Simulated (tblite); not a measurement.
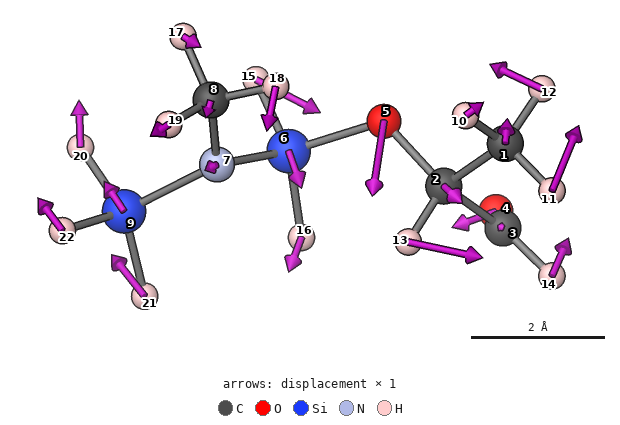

A relaxation of C$_{4}$H$_{13}$NO$_{2}$Si$_{2}$. The starting structure is drawn; purple arrows show the displacements, at their true length. The two geometries are superimposed by the best rigid fit.

The picture is a ball-and-stick view, seen from a free direction.

Computed with tblite, GFN2-xTB geometry optimisation, gas phase. 

What did the optimiser do to the structure, and how much energy did it gain?

Answer. Over 258 geometry steps the energy falls by 63.3 kJ/mol. The atom that moves furthest after the best rigid fit is O5 (1.43 Å). Largest moves by element: O 1.43 Å, H 1.27 Å, Si 0.68 Å, C 0.52 Å, N 0.26 Å. Some distances before and after: O4–Si6 3.451 → 2.599 Å, C2–C3 1.551 → 1.504 Å, Si6–H16 1.493 → 1.455 Å, C2–O5 1.407 → 1.376 Å. Bond angles that change, for instance: Si6–N7–Si9 104.9° → 120.0°, C2–O5–Si6 120.3° → 128.7°, N7–Si6–H16 109.8° → 104.9°. Among other motions, groups turn about O5–Si6 by about 100°, C2–O5 by about 95°. Cost: 4.3 s on 1 thread of Arm Neoverse N1 (shared host).
